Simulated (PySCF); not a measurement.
# CH5B2FO: NMR shifts at several levels of theory, part 2 of 2

PySCF 2.14.0. Atoms count from 0.

## (8) NMR shieldings: OPBE/pcSseg-2

What the job is given:

```
{"job": {"kind": "nmr", "xc": "OPBE", "basis": "pcSseg-2", "pop": false}, "charge": 0, "multiplicity": 1}
C     -1.586990     0.037528    -0.289185
B     -0.335574    -0.695124     0.294586
O      0.892172    -0.144748     0.233614
B      2.061917     0.480358     0.133340
F      2.797160     0.291301    -0.952714
H     -1.364962     1.013971    -0.743001
H     -2.070361    -0.606687    -1.043742
H     -2.341170     0.172529     0.505025
H     -0.416003    -1.784019     0.823929
H      2.469738     1.207414     1.003294
```

Level: GIAO OPBE/pcSseg-2 NMR shielding, non-relativistic, gas phase.

Output:

```text
coarse grid: 8536 points
cycle   1  E = -265.8467586204  dE =  3.706e-01  |g| = 8.531e-01  |ddm| = 2.048e+00
cycle   2  E = -265.4612749354  dE =  3.855e-01  |g| = 1.639e+00  |ddm| = 1.331e+00
cycle   3  E = -265.9708329772  dE = -5.096e-01  |g| = 2.340e-01  |ddm| = 9.649e-01
cycle   4  E = -265.9810962144  dE = -1.026e-02  |g| = 8.369e-02  |ddm| = 1.397e-01
cycle   5  E = -265.9821576955  dE = -1.061e-03  |g| = 2.864e-02  |ddm| = 5.145e-02
cycle   6  E = -265.9823000105  dE = -1.423e-04  |g| = 8.476e-03  |ddm| = 2.008e-02
cycle   7  E = -265.9823150371  dE = -1.503e-05  |g| = 1.835e-03  |ddm| = 6.800e-03
cycle   8  E = -265.9823157908  dE = -7.537e-07  |g| = 5.013e-04  |ddm| = 1.910e-03
final grid: 83296 points
cycle   9  E = -265.9813345569  dE = -2.890e-04  |g| = 2.839e-02  |ddm| = 9.469e-02
cycle  10  E = -265.9808933773  dE =  4.412e-04  |g| = 5.812e-02  |ddm| = 3.712e-02
cycle  11  E = -265.9814618984  dE = -5.685e-04  |g| = 4.712e-03  |ddm| = 2.356e-02
cycle  12  E = -265.9814671373  dE = -5.239e-06  |g| = 1.059e-03  |ddm| = 4.611e-03
cycle  13  E = -265.9814673257  dE = -1.884e-07  |g| = 3.444e-04  |ddm| = 7.691e-04
cycle  14  E = -265.9814673466  dE = -2.087e-08  |g| = 9.571e-05  |ddm| = 2.737e-04
cycle  15  E = -265.9814673483  dE = -1.744e-09  |g| = 3.211e-05  |ddm| = 6.707e-05
cycle  16  E = -265.9814673485  dE = -2.240e-10  |g| = 4.706e-06  |ddm| = 2.259e-05
converged SCF energy = -265.9814673485

GIAO shielding tensors (ppm)
atom      isotropic    diamagn.    paramagn.     s11        s22        s33       span
  0 C      174.244     248.015     -73.771    155.053    175.163    192.515     37.462
  1 B       53.100     197.879    -144.779     -5.587     66.311     98.576    104.164
  2 O       58.127     406.368    -348.241     -0.714     47.240    127.856    128.570
  3 B       80.073     196.413    -116.340     71.974     76.113     92.131     20.157
  4 F      243.248     470.125    -226.877     89.577    268.988    371.179    281.602
  5 H       30.853      31.246      -0.393     27.596     29.443     35.520      7.924
  6 H       30.438      28.444       1.994     27.496     28.200     35.618      8.122
  7 H       30.437      28.417       2.020     27.485     28.186     35.641      8.156
  8 H       25.603      28.882      -3.279     24.316     24.515     27.980      3.664
  9 H       26.474      28.277      -1.803     24.058     26.066     29.298      5.240
```

Wall time 45 s (1 thread of Arm Neoverse N1, shared host); peak memory 0.73 GiB.

Key values: δ C0 10.2, B1 44.6, B3 17.7, O2 271.1, H8 5.60, H9 4.72 ppm.

## (9) Nuclear shieldings: KT2/pcSseg-2

Same as in step 8 but for these lines:

```diff
@@ -1,2 +1,2 @@
-{"job": {"kind": "nmr", "xc": "OPBE", "basis": "pcSseg-2", "pop": false}, "charge": 0, "multiplicity": 1}
+{"job": {"kind": "nmr", "xc": "KT2", "basis": "pcSseg-2", "pop": false}, "charge": 0, "multiplicity": 1}
 C     -1.586990     0.037528    -0.289185
```

Level: GIAO KT2/pcSseg-2 NMR shielding, non-relativistic, gas phase.

Output:

```text
coarse grid: 8536 points
cycle   1  E = -269.9831908017  dE =  4.419e-01  |g| = 1.015e+00  |ddm| = 2.738e+00
cycle   2  E = -269.3763453339  dE =  6.068e-01  |g| = 2.021e+00  |ddm| = 1.537e+00
cycle   3  E = -270.1502199082  dE = -7.739e-01  |g| = 2.716e-01  |ddm| = 1.193e+00
cycle   4  E = -270.1636335493  dE = -1.341e-02  |g| = 1.213e-01  |ddm| = 1.810e-01
cycle   5  E = -270.1659192401  dE = -2.286e-03  |g| = 3.837e-02  |ddm| = 7.636e-02
cycle   6  E = -270.1661762462  dE = -2.570e-04  |g| = 9.742e-03  |ddm| = 2.535e-02
cycle   7  E = -270.1661980359  dE = -2.179e-05  |g| = 1.864e-03  |ddm| = 8.518e-03
cycle   8  E = -270.1661987736  dE = -7.377e-07  |g| = 5.941e-04  |ddm| = 2.312e-03
final grid: 83296 points
cycle   9  E = -270.1785318602  dE = -3.559e-04  |g| = 2.579e-02  |ddm| = 3.139e-01
cycle  10  E = -270.1782501990  dE =  2.817e-04  |g| = 4.981e-02  |ddm| = 3.449e-02
cycle  11  E = -270.1786262804  dE = -3.761e-04  |g| = 3.310e-03  |ddm| = 2.316e-02
cycle  12  E = -270.1786279617  dE = -1.681e-06  |g| = 1.422e-03  |ddm| = 2.189e-03
cycle  13  E = -270.1786283075  dE = -3.459e-07  |g| = 2.265e-04  |ddm| = 7.808e-04
cycle  14  E = -270.1786283214  dE = -1.384e-08  |g| = 6.569e-05  |ddm| = 3.354e-04
cycle  15  E = -270.1786283224  dE = -1.005e-09  |g| = 2.008e-05  |ddm| = 6.127e-05
cycle  16  E = -270.1786283225  dE = -9.936e-11  |g| = 2.298e-06  |ddm| = 2.189e-05
converged SCF energy = -270.1786283225

GIAO shielding tensors (ppm)
atom      isotropic    diamagn.    paramagn.     s11        s22        s33       span
  0 C      172.069     245.450     -73.381    152.397    171.332    192.478     40.081
  1 B       54.108     195.503    -141.395     -4.791     69.672     97.444    102.234
  2 O       48.389     392.727    -344.338     -9.729     34.615    120.281    130.010
  3 B       81.511     195.814    -114.303     74.320     77.803     92.410     18.090
  4 F      236.690     468.810    -232.121     81.891    271.352    356.826    274.934
  5 H       30.893      31.351      -0.458     27.704     29.455     35.520      7.817
  6 H       30.450      28.868       1.582     27.579     28.265     35.507      7.929
  7 H       30.452      28.860       1.592     27.581     28.250     35.524      7.943
  8 H       25.702      27.871      -2.168     24.202     24.727     28.178      3.976
  9 H       26.501      27.583      -1.082     23.952     26.146     29.406      5.454
```

Wall time 45 s (1 thread of Arm Neoverse N1, shared host); peak memory 0.73 GiB.

In short: δ C0 10.2, B1 44.2, B3 16.8, O2 276.0, H8 5.47, H9 4.68 ppm.

## (10) NMR shieldings: KT3/pcSseg-2

Same as in step 9 but for these lines:

```diff
@@ -1,2 +1,2 @@
-{"job": {"kind": "nmr", "xc": "KT2", "basis": "pcSseg-2", "pop": false}, "charge": 0, "multiplicity": 1}
+{"job": {"kind": "nmr", "xc": "KT3", "basis": "pcSseg-2", "pop": false}, "charge": 0, "multiplicity": 1}
 C     -1.586990     0.037528    -0.289185
```

Method: GIAO KT3/pcSseg-2 NMR shielding, non-relativistic, gas phase.

Output:

```text
coarse grid: 8536 points
cycle   1  E = -269.6723632377  dE =  4.236e-01  |g| = 1.016e+00  |ddm| = 2.500e+00
cycle   2  E = -269.0832315980  dE =  5.891e-01  |g| = 1.992e+00  |ddm| = 1.622e+00
cycle   3  E = -269.8417761495  dE = -7.585e-01  |g| = 2.620e-01  |ddm| = 1.252e+00
cycle   4  E = -269.8541694442  dE = -1.239e-02  |g| = 1.197e-01  |ddm| = 1.773e-01
cycle   5  E = -269.8564639705  dE = -2.295e-03  |g| = 3.594e-02  |ddm| = 7.041e-02
cycle   6  E = -269.8566912104  dE = -2.272e-04  |g| = 9.979e-03  |ddm| = 2.478e-02
cycle   7  E = -269.8567137838  dE = -2.257e-05  |g| = 1.798e-03  |ddm| = 8.273e-03
cycle   8  E = -269.8567144910  dE = -7.073e-07  |g| = 5.704e-04  |ddm| = 2.194e-03
final grid: 83296 points
cycle   9  E = -269.8675475922  dE = -3.360e-04  |g| = 2.794e-02  |ddm| = 1.988e-01
cycle  10  E = -269.8671745620  dE =  3.730e-04  |g| = 5.558e-02  |ddm| = 3.270e-02
cycle  11  E = -269.8676571894  dE = -4.826e-04  |g| = 4.056e-03  |ddm| = 2.350e-02
cycle  12  E = -269.8676601380  dE = -2.949e-06  |g| = 1.288e-03  |ddm| = 2.331e-03
cycle  13  E = -269.8676604019  dE = -2.639e-07  |g| = 2.043e-04  |ddm| = 8.695e-04
cycle  14  E = -269.8676604131  dE = -1.116e-08  |g| = 4.666e-05  |ddm| = 3.135e-04
cycle  15  E = -269.8676604135  dE = -4.513e-10  |g| = 1.677e-05  |ddm| = 3.831e-05
converged SCF energy = -269.8676604135

GIAO shielding tensors (ppm)
atom      isotropic    diamagn.    paramagn.     s11        s22        s33       span
  0 C      171.571     245.010     -73.439    153.708    170.381    190.623     36.916
  1 B       55.669     195.547    -139.878     -0.515     70.271     97.253     97.768
  2 O       61.787     395.134    -333.347      6.888     47.590    130.884    123.996
  3 B       82.180     195.300    -113.119     75.067     79.150     92.324     17.257
  4 F      245.698     470.523    -224.825     94.882    280.490    361.724    266.842
  5 H       31.066      31.369      -0.303     27.899     29.680     35.619      7.720
  6 H       30.623      28.757       1.866     27.788     28.472     35.609      7.821
  7 H       30.626      28.747       1.879     27.790     28.459     35.629      7.838
  8 H       26.008      28.395      -2.386     24.535     25.117     28.372      3.837
  9 H       26.792      27.949      -1.157     24.257     26.405     29.714      5.457
```

Run time: 43 s. Hardware: 1 thread of Arm Neoverse N1, shared host; peak memory 0.85 GiB.

Key values: δ C0 9.7, B1 43.0, B3 16.5, O2 262.0, H8 5.35, H9 4.56 ppm.

## (11) Nuclear shieldings: B97-D/pcSseg-2

Same as in step 10 but for these lines:

```diff
@@ -1,2 +1,2 @@
-{"job": {"kind": "nmr", "xc": "KT3", "basis": "pcSseg-2", "pop": false}, "charge": 0, "multiplicity": 1}
+{"job": {"kind": "nmr", "xc": "B97-D", "basis": "pcSseg-2", "pop": false}, "charge": 0, "multiplicity": 1}
 C     -1.586990     0.037528    -0.289185
```

With the program's defaults for keys left out, this is: GIAO B97-D/pcSseg-2 NMR shielding, non-relativistic, gas phase.

Output:

```text
coarse grid: 8536 points
cycle   1  E = -265.8102750745  dE =  3.940e-01  |g| = 9.862e-01  |ddm| = 2.053e+00
cycle   2  E = -265.2469330760  dE =  5.633e-01  |g| = 1.957e+00  |ddm| = 1.432e+00
cycle   3  E = -265.9656285181  dE = -7.187e-01  |g| = 2.813e-01  |ddm| = 1.084e+00
cycle   4  E = -265.9800688549  dE = -1.444e-02  |g| = 1.125e-01  |ddm| = 1.675e-01
cycle   5  E = -265.9819573390  dE = -1.888e-03  |g| = 3.513e-02  |ddm| = 6.535e-02
cycle   6  E = -265.9821641653  dE = -2.068e-04  |g| = 1.047e-02  |ddm| = 2.276e-02
cycle   7  E = -265.9821878999  dE = -2.373e-05  |g| = 1.942e-03  |ddm| = 7.747e-03
cycle   8  E = -265.9821886954  dE = -7.955e-07  |g| = 5.978e-04  |ddm| = 2.178e-03
final grid: 83296 points
cycle   9  E = -265.9794745008  dE = -2.130e-04  |g| = 1.940e-02  |ddm| = 6.484e-02
cycle  10  E = -265.9793368192  dE =  1.377e-04  |g| = 3.607e-02  |ddm| = 2.193e-02
cycle  11  E = -265.9795247140  dE = -1.879e-04  |g| = 2.625e-03  |ddm| = 1.486e-02
cycle  12  E = -265.9795258390  dE = -1.125e-06  |g| = 1.235e-03  |ddm| = 2.011e-03
cycle  13  E = -265.9795260990  dE = -2.600e-07  |g| = 1.996e-04  |ddm| = 6.034e-04
cycle  14  E = -265.9795261084  dE = -9.409e-09  |g| = 4.221e-05  |ddm| = 2.353e-04
cycle  15  E = -265.9795261088  dE = -4.071e-10  |g| = 1.621e-05  |ddm| = 3.618e-05
converged SCF energy = -265.9795261088

GIAO shielding tensors (ppm)
atom      isotropic    diamagn.    paramagn.     s11        s22        s33       span
  0 C      169.385     245.736     -76.351    151.000    169.004    188.150     37.150
  1 B       52.003     194.866    -142.863     -5.812     66.155     95.666    101.477
  2 O       60.204     405.366    -345.162      2.589     49.028    128.994    126.404
  3 B       79.068     194.211    -115.143     71.005     76.191     90.008     19.003
  4 F      247.442     469.563    -222.121     95.999    274.944    371.384    275.385
  5 H       31.096      31.280      -0.184     27.991     29.805     35.491      7.500
  6 H       30.653      28.976       1.677     27.856     28.569     35.535      7.679
  7 H       30.654      28.961       1.693     27.847     28.557     35.559      7.712
  8 H       25.979      29.084      -3.105     24.627     25.053     28.256      3.629
  9 H       26.782      28.506      -1.724     24.308     26.423     29.616      5.308
```

It took 43 s on 1 thread of Arm Neoverse N1, shared host; peak memory 0.85 GiB.

Key values: δ C0 9.6, B1 44.4, B3 17.3, O2 265.0, H8 5.42, H9 4.61 ppm.

## (12) Nuclear shieldings: B3LYP/pcSseg-2

Same as in step 11 but for these lines:

```diff
@@ -1,2 +1,2 @@
-{"job": {"kind": "nmr", "xc": "B97-D", "basis": "pcSseg-2", "pop": false}, "charge": 0, "multiplicity": 1}
+{"job": {"kind": "nmr", "xc": "B3LYP", "basis": "pcSseg-2", "pop": false}, "charge": 0, "multiplicity": 1}
 C     -1.586990     0.037528    -0.289185
```

Method: GIAO B3LYP/pcSseg-2 NMR shielding, non-relativistic, gas phase.

Output:

```text
coarse grid: 8536 points
cycle   1  E = -266.0286496632  dE =  4.266e-01  |g| = 8.689e-01  |ddm| = 2.022e+00
cycle   2  E = -265.8062673421  dE =  2.224e-01  |g| = 1.416e+00  |ddm| = 1.038e+00
cycle   3  E = -266.1546509279  dE = -3.484e-01  |g| = 1.505e-01  |ddm| = 6.826e-01
cycle   4  E = -266.1585717526  dE = -3.921e-03  |g| = 5.941e-02  |ddm| = 8.551e-02
cycle   5  E = -266.1591106292  dE = -5.389e-04  |g| = 1.617e-02  |ddm| = 2.848e-02
cycle   6  E = -266.1591538917  dE = -4.326e-05  |g| = 3.801e-03  |ddm| = 9.436e-03
cycle   7  E = -266.1591568584  dE = -2.967e-06  |g| = 5.011e-04  |ddm| = 2.555e-03
final grid: 83296 points
cycle   8  E = -266.1604687285  dE = -1.184e-04  |g| = 4.993e-03  |ddm| = 4.704e-02
cycle   9  E = -266.1604660106  dE =  2.718e-06  |g| = 6.043e-03  |ddm| = 5.926e-03
cycle  10  E = -266.1604738170  dE = -7.806e-06  |g| = 5.679e-04  |ddm| = 3.294e-03
cycle  11  E = -266.1604738311  dE = -1.410e-08  |g| = 4.420e-04  |ddm| = 4.069e-04
cycle  12  E = -266.1604738629  dE = -3.189e-08  |g| = 5.098e-05  |ddm| = 1.917e-04
cycle  13  E = -266.1604738633  dE = -3.351e-10  |g| = 2.481e-05  |ddm| = 3.326e-05
converged SCF energy = -266.1604738633

GIAO shielding tensors (ppm)
atom      isotropic    diamagn.    paramagn.     s11        s22        s33       span
  0 C      168.985     243.194     -74.209    149.558    168.699    188.699     39.142
  1 B       48.013     192.335    -144.322    -14.327     62.554     95.812    110.139
  2 O       54.953     404.150    -349.196     -6.596     44.432    127.023    133.619
  3 B       76.976     192.155    -115.179     66.024     74.851     90.054     24.030
  4 F      249.302     469.586    -220.283     93.709    280.501    373.696    279.986
  5 H       31.067      30.963       0.104     27.863     29.788     35.552      7.689
  6 H       30.640      29.072       1.568     27.730     28.553     35.638      7.909
  7 H       30.645      29.070       1.575     27.725     28.545     35.666      7.941
  8 H       25.995      29.077      -3.082     24.586     25.141     28.259      3.673
  9 H       26.797      28.445      -1.648     24.250     26.437     29.704      5.454
```

Wall time 29 s (1 thread of Arm Neoverse N1, shared host); peak memory 1.1 GiB.

This run: δ C0 10.2, B1 48.4, B3 19.4, O2 270.9, H8 5.39, H9 4.59 ppm.

## (13) Comparing the runs: NMR shifts

Shifts (ppm) of some atoms, chosen among heavy atoms and hydrogens apart, with basis size and wall time:

| run | C0 | H8 | H9 | B1 | B3 | O2 | F4 | functions | time |
| --- | --- | --- | --- | --- | --- | --- | --- | --- | --- |
| HF/pcSseg-2 | 10.0 | 4.97 | 4.24 | 47.1 | 20.8 | 207.5 | -51.8 | 250 | 17 s |
| LDA/pcSseg-2 | 11.3 | 5.80 | 4.91 | 51.3 | 20.0 | 313.0 | -85.6 | 250 | 36 s |
| PBE/pcSseg-2 | 10.6 | 5.64 | 4.79 | 47.3 | 18.3 | 291.2 | -88.9 | 250 | 43 s |
| BLYP/pcSseg-2 | 10.3 | 5.52 | 4.71 | 47.1 | 18.0 | 287.7 | -91.2 | 250 | 43 s |
| BP86/pcSseg-2 | 10.4 | 5.60 | 4.77 | 46.8 | 18.1 | 286.1 | -90.2 | 250 | 43 s |
| OPBE/pcSseg-2 | 10.2 | 5.60 | 4.72 | 44.6 | 17.7 | 271.1 | -88.1 | 250 | 45 s |
| KT2/pcSseg-2 | 10.2 | 5.47 | 4.68 | 44.2 | 16.8 | 276.0 | -100.3 | 250 | 45 s |
| KT3/pcSseg-2 | 9.7 | 5.35 | 4.56 | 43.0 | 16.5 | 262.0 | -98.8 | 250 | 43 s |
| B97-D/pcSseg-2 | 9.6 | 5.42 | 4.61 | 44.4 | 17.3 | 265.0 | -93.3 | 250 | 43 s |
| B3LYP/pcSseg-2 | 10.2 | 5.39 | 4.59 | 48.4 | 19.4 | 270.9 | -79.6 | 250 | 29 s |

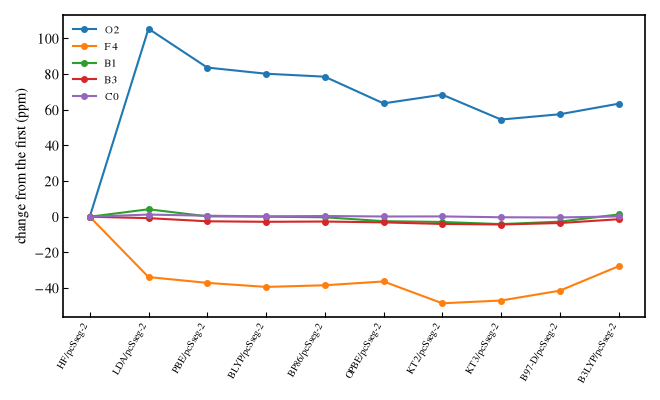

How five of the tabulated atoms move from run to run.

## (14) What came out

The summary covers parts 1 to 2.

| quantity | value |
| --- | --- |
| point group | C1 |
| rotational constants (main isotopes) | 16.86, 2.29, 2.19 GHz |
| 13C shifts against TMS (HF/pcSseg-2) | 10.0 ppm |
| 1H shifts against TMS (HF/pcSseg-2, means over atoms taken as alike) | 4.97, 4.24, 0.57 ppm |
| 11B shifts against BF3·OEt2 (HF/pcSseg-2) | 47.1, 20.8 ppm |
| 17O shifts against H2O (HF/pcSseg-2) | 207.5 ppm |
| 19F shifts against CFCl3 (HF/pcSseg-2) | -51.8 ppm |
| range of the shift of O2 | 207.5 to 313.0 ppm |

**Reading.** Single values in the summary come from the first run of each kind that ended normally (HF/pcSseg-2), which need not be the best level. Relaxing lowered the energy by 0.139 eV in 28 steps; the close pair that moved most is B1–O2, from 1.298 to 1.347 Å. At HF/pcSseg-2: The widest tensor belongs to F4: span 239 ppm, with a paramagnetic part of -172 ppm. In ppm, O2 moves most: its shift spreads over 105.5 ppm, from 207.5 (HF/pcSseg-2) to 313.0 (LDA/pcSseg-2).
